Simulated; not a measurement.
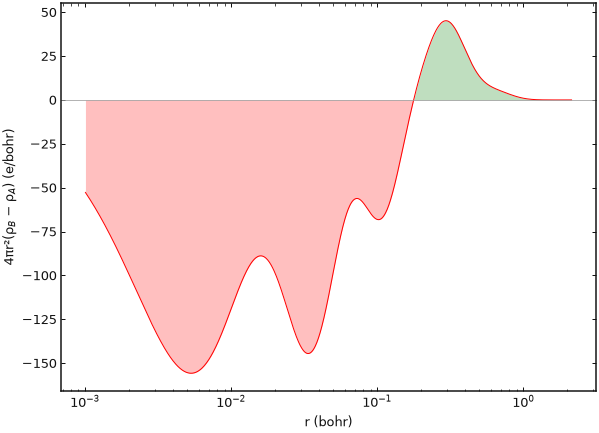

Two nuclei with the same 26 electrons, [Ar] 3d6 4s2 (3d3/2: 4, 3d5/2: 2), were computed: Sg⁸⁰⁺; Sn²⁴⁺. The calculation used the in-house radial solver at this level: Dirac Kohn-Sham, LDA (Slater exchange, Perdew-Wang correlation), spin-unpolarised, spherical densities, point nucleus.

The plot shows the radial density of run B less that of run A; on the logarithmic r axis, areas aren't charges.

**Which run is A and which is B? Where does the charge move?**

A is Sg⁸⁰⁺; B is Sn²⁴⁺. B holds 12 electrons more than A where the difference is positive (most at r = 0.30 bohr) and 12 electrons fewer where it is negative (most at r = 0.0053 bohr), with no net change. The larger nuclear charge draws every shell in.

Of two timed runs behind this, the shorter needed 0.09 s of wall time and the longer 0.1 s, on one thread (processor not recorded).
